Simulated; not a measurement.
# The crystal structure of PbS

PbS in the hexagonal space group P6₃/m, a = 8.517 Å and c = 5.918 Å. The picture shows the structure after relaxing cell and atoms with PBEsol.

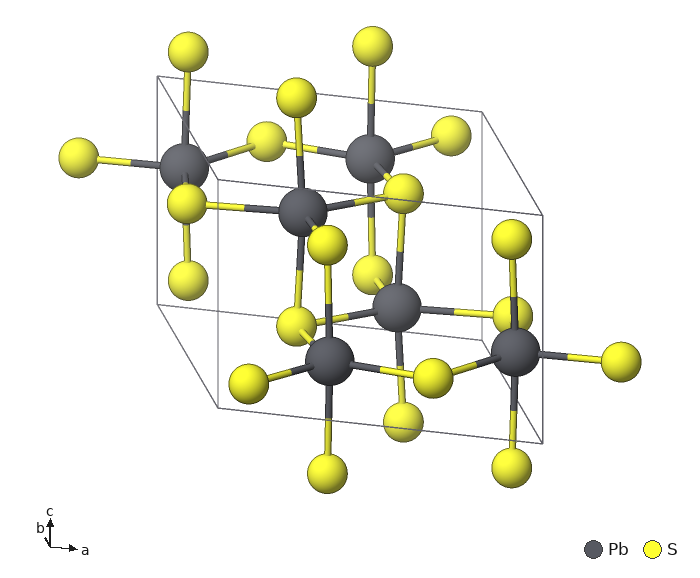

Thin lines mark the conventional cell. Atoms beyond the cell are drawn where they complete the neighbours of those inside.

Around each Pb lie five S, at the corners of a distorted trigonal bipyramid, one at 2.72 Å and four at 2.90–2.96 Å. The PbS₅ trigonal bipyramids share edges and corners with one another. Each S is bound to five Pb. The bonds link all atoms into one three-dimensional net.

With 6 formula units in a cell of 371.8 Å³ the density is 6.41 g/cm³. This arrangement was built for the calculation; it isn't taken from a measured crystal.

Run time: 53 s on 4 threads of Intel Xeon Platinum 8488C (Sapphire Rapids), shared host (cell relaxation, PBEsol, PbS, 12 atoms, k-mesh 4×3×3, cutoff 420 eV).
